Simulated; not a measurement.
Run report: TiSi, single-point calculation

- system: TiSi (F-43m, 2 atoms in the cell)
- method: DFT PBEsol, scalar-relativistic, plane waves, PAW, no spin polarisation

It belongs to a series of runs on one base structure; here: volume × 1.000 of the coarse rest volume. Figures and captions count atoms from 1; the log counts them from 0 in places.

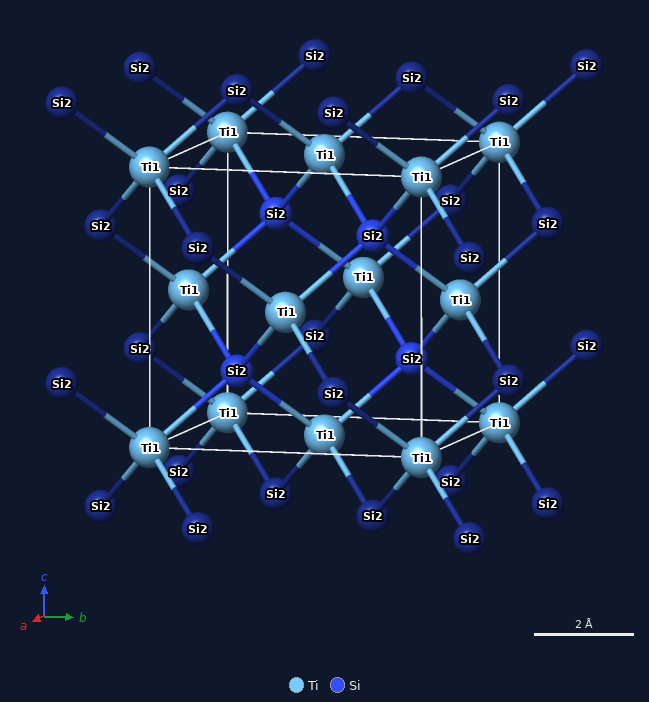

Fig. 1: The structure as given in the input (ball-and-stick view of the cell 4 times as large as that of the calculation, set on its symmetry axes, seen slightly off an axis; neighbours outside the cell are drawn fainter; atoms are numbered from 1 in the order of the input). An atom can appear more than once, as a periodic image.

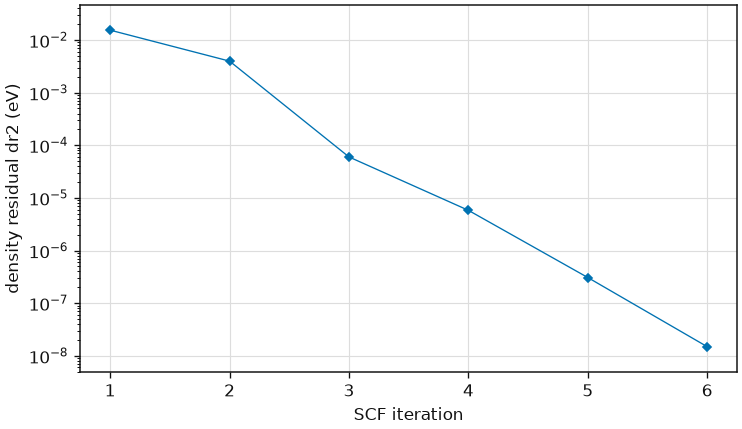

Fig. 2: Convergence of the self-consistent field: density residual dr2 against the SCF iteration. The residual falls at every step.

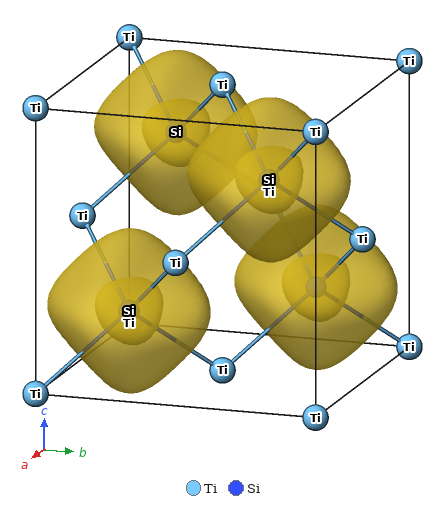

Fig. 3: Isosurface of the electron localisation function at 0.6 (yellow), seen slightly off an axis. Core shells and regions of very low density are left out. Sticks mark near contacts. The outline is the cell set on symmetry axes. Values along the shortest contacts: Ti–Si (2.48 Å): the ELF is about 0.60 at the midpoint. In a PAW calculation such maps are meaningful between the atoms, not at the nuclei.

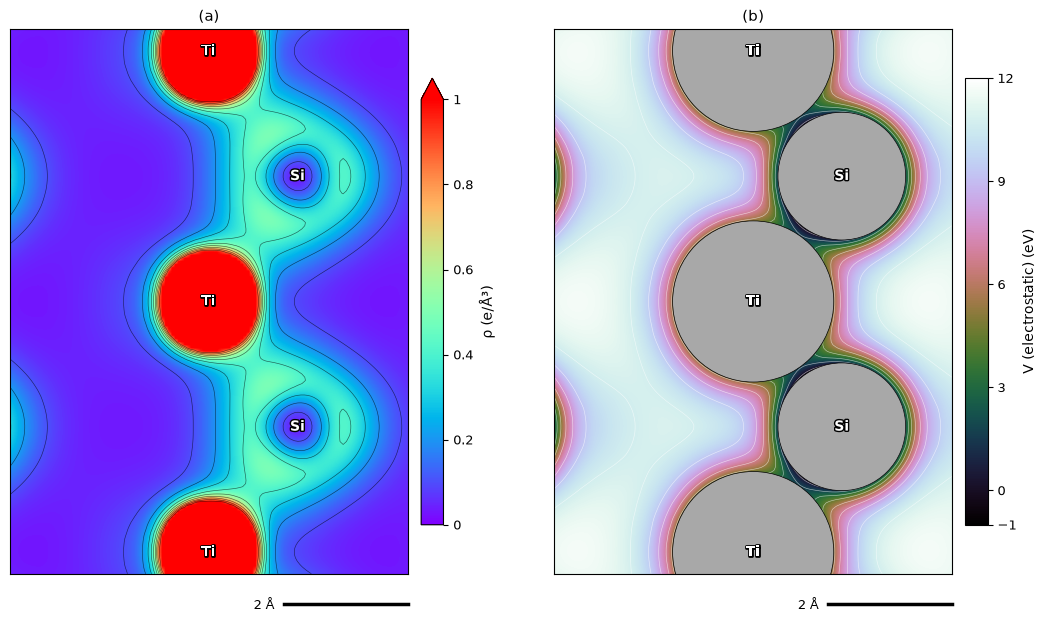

Fig. 4: (a) valence electron density; (b) electrostatic potential (local pseudopotential plus Hartree) felt by an electron on the (101) plane of the conventional cell. Grey discs, where drawn, cover atomic cores. The section cuts through Ti and Si sites. Ti–Si (2.48 Å): ρ at the midpoint is about 0.41 e/Å³. Away from the nuclei the density in this plane falls to 0.03 e/Å³ at its lowest. Outside the cores the potential energy rises away from the atoms and is highest about 2.5 Å from the nearest atoms; outside the discs it spans about 12 eV, and its zero is arbitrary.

These pictures come from the run below.

Input
```yaml
crystal:
  lattice:
    - [0.0, 2.8597, 2.8597]
    - [2.8597, 0.0, 2.8597]
    - [2.8597, 2.8597, 0.0]
  atoms:
    - { symbol: Ti, position: [0.0, 0.0, 0.0] }
    - { symbol: Si, position: [0.25, 0.25, 0.25] }
basis:
  ecutwfc: 420
kpoints:
  mp_grid: { grid: [10, 10, 10] }
hamiltonian:
  xc: pbesol
scf:
  occupations: { method: fermi_dirac, width: 0.15 }
output:
  forces: true
  stress: true
  eigenvalues: true
  write_density: true
  write_potential: true
  elf: true
  volumetric_format: npy
```

Launched with:
```bash
dft run input.yaml --threads 4 --pin off --max-ram 12288MiB --backend cpu --events-out ev --progress --plain --runs-dir out
```

What the program printed
```
band count auto-derived: 13 (N_el = 16.0; filled up to band 8; 12 by the electrons, moments and atoms)
Engine: dft, aarch64-unknown-linux-gnu
Pseudopotentials: kind: paw
Pseudopotential: Ti, paw, valence charge 12, recommended cutoff 420 eV (normal), Ti.paw
Pseudopotential: Si, paw, valence charge 4, recommended cutoff 420 eV (normal), Si.paw
Functional definition: PBEsol
  exchange = pbesol_x
  correlation = pbesol_c
Crystal: 2 atoms, lattice volume = 46.773 Å³
Basis set: ecut = 420 eV, 941 PW (Γ), exchange–correlation on 60×60×60 points (8 copies of the dense FFT grid, shifted against one another)
Bands: 13, of which v1, the nominal top of the filled ones, is band 8 counted from 1 (7 counted from 0)
Symmetry: 24 space group operations
Space group: F-43m (ITA 216), of the structure as read, at distance tolerance 3.6e-5 Å
k-points: 47 of 1000 (time reversal used)
Non-local potential: Ti, projectors of the file, l = 0: 3, l = 1: 2, l = 2: 3, l = 3: 1
Non-local potential: Si, projectors of the file, l = 0: 2, l = 1: 2, l = 2: 2
PAW form: soft (Blöchl's): semilocal exchange-correlation on the pseudo side does not see the compensation charge
PAW frozen core: Ti, regenerated for the run's functional, and the local potential with it (the file was generated under x = pbe(κ = 0.804, μ = 0.2195149727645171), c = pbe(β = 0.06672455060314922))
PAW frozen core: Si, regenerated for the run's functional, and the local potential with it (the file was generated under x = pbe(κ = 0.804, μ = 0.2195149727645171), c = pbe(β = 0.06672455060314922))
PAW one-centre angular grid: Ti, 590 points (default); XC on 64 Gauss nodes
PAW one-centre angular grid: Si, 110 points (default); XC on 64 Gauss nodes
Initial density: superposition of atomic densities (neutral atoms: chi_scale 0, normalization atom), corrected by the library's trained network
Initial wavefunctions: pseudopotential atomic-orbital guess
Functional: x = pbesol(κ = 0.804, μ = 0.12345679012345678), c = pbesol(β = 0.046)
SCF iter   1: F=—  HF=-3094.080302 eV  |F-HF|=—  |Δ(HF+E_count)|=         —  Δρ=5.67e-3  dr2=1.54e-2  ethr=1.77e-3  ⟨swp⟩=5.0  Hψ=3215  notcnv=0
preconditioner: auto → Kerker (q_TF=auto, 2.282 Å⁻¹)  [metal: Δε(μ)=0.034 eV  Ē_g=4.868 eV  σ=0.150 eV  W_gap=0.06  n_scr=14 (ndim 8)  ℏωp=15.4 eV  f_vac=0.000  D(μ)=1.26/eV (n_scr^D=14)]
SCF iter   2: F=—  HF=-3094.079592 eV  |F-HF|=—  |Δ(HF+E_count)|=   7.10e-4  Δρ=2.79e-3  dr2=3.97e-3  ethr=9.63e-5  ⟨swp⟩=1.0  Hψ=987  notcnv=0
SCF iter   3: F=—  HF=-3094.079349 eV  |F-HF|=—  |Δ(HF+E_count)|=   2.43e-4  Δρ=2.86e-4  dr2=6.00e-5  ethr=2.48e-5  ⟨swp⟩=1.9  Hψ=706  notcnv=0
SCF iter   4: F=—  HF=-3094.079362 eV  |F-HF|=—  |Δ(HF+E_count)|=   1.30e-5  Δρ=9.04e-5  dr2=5.81e-6  ethr=3.75e-7  ⟨swp⟩=2.1  Hψ=796  notcnv=0
SCF iter   5: F=—  HF=-3094.079363 eV  |F-HF|=—  |Δ(HF+E_count)|=   4.91e-7  Δρ=2.05e-5  dr2=3.07e-7  ethr=3.63e-8  ⟨swp⟩=1.0  Hψ=611  notcnv=0
SCF iter   6: F=-3094.079363 eV  HF=-3094.079363 eV  |F-HF|=9.98e-9  |Δ(HF+E_count)|=   1.06e-7  Δρ=5.79e-6  dr2=1.49e-8  ethr=6.25e-10  ⟨swp⟩=8.2  Hψ=3357  notcnv=0
SCF 1 converged in 6 iterations: F = -3094.079363 eV  dr2 = 1.49e-8
  greatest PAW one-centre occupation: 0.999 electrons in one spin orbital (limit 2), on the Ti atom at site 0 (counted from 0), in its partial waves of l = 0
SCF converged after 6 iterations
Free energy (F): -3094.079363 eV
Harris-Foulkes:  -3094.079363 eV  (|F-HF|=9.98e-9)
Internal energy: -3093.969123 eV  (E = F + TS)
E sigma→0 (E₀):  -3094.024243 eV
Entropy (-TS):   -0.110240 eV (-55.120 meV/atom)
Fermi energy:    6.218467 eV
--- Per-component energies (eV) ---
  E_band       = -232.430817
  E_kinetic    = 309.781919
  E_local      = -1259.258316  (includes V_loc(G=0)·N_el)
  E_nonlocal   = 37.746153
  E_hartree    = 509.072284
  E_xc         = -149.527668
  E_vxc        = -165.771378  (∫ρ·V_xc dr)
  E_paw        = -1521.582559  (= ΣΔE_a)
  E_vpaw       = -173.073152  (= ΣTr[D̂ρ^β])
  E_aug_tail   = 0.000111  (compensation charges beyond the density's cutoff)
  E_ewald      = -1020.371992
  E_core_change = 0.170945  (= ΣΔE_core)
  E_smearing   = -0.110240  (= −TS)
  E_closure    = 0.000000  (closes the sum)
  Σ components = -3094.079363   (vs F -3094.079363, Δ=0.00e0)
--- Forces (eV/Å), atoms counted from 1 ---
  atom   1  Ti     0.00000000    -0.00000000     0.00000000
  atom   2  Si     0.00000000     0.00000000     0.00000000
  max |Σ_I F_I| component: 5.00e-16 eV/Å
--- Stress (GPa, compression-positive) ---
       -0.024983       0.000000      -0.000000
       -0.000000      -0.024983       0.000000
       -0.000000       0.000000      -0.024983
  P = ⅓ Tr σ = -0.0250 GPa (-0.250 kbar)
--- Band table (eV; the first three rows and the last of 47) ---
  k-point 0: bands = ["-50.4130", "-26.7770", "-26.7770", "-26.7770", "-1.8751", "5.1683", "5.1683", "5.1683", "7.2332", "7.2332", "11.9196", "12.5295", "12.5295"]
  k-point 1: bands = ["-50.4128", "-26.7794", "-26.7774", "-26.7774", "-1.7633", "5.0207", "5.2083", "5.2083", "7.2076", "7.2076", "11.3550", "12.2788", "12.2788"]
  k-point 2: bands = ["-50.4125", "-26.7857", "-26.7783", "-26.7783", "-1.4459", "4.6424", "5.3028", "5.3028", "7.1782", "7.1782", "10.0405", "11.7630", "11.7630"]
  k-point 46: bands = ["-50.4110", "-26.7971", "-26.7908", "-26.7864", "0.2448", "4.0498", "5.0311", "5.9187", "6.3335", "7.2631", "7.8261", "8.4312", "9.2816"]
```

Key numbers

| quantity | value |
| --- | --- |
| outcome | converged |
| space group (tolerance 0.01 Å) | F-43m (216) |
| electrons treated | 16 |
| free energy | −3094.0794 eV |
| Fermi energy | 6.218 eV |
| gap on the k-point mesh | none (metallic) |
| pressure | −0.02 GPa |
| largest force (length of the vector) | under 0.001 eV/Å |
| hardware | 4 threads of Arm Neoverse V1, 24 GiB of memory available, shared host |
| wall time | 1.2 s (CPU time 3.9 s) |
| peak memory | 0.36 GiB |
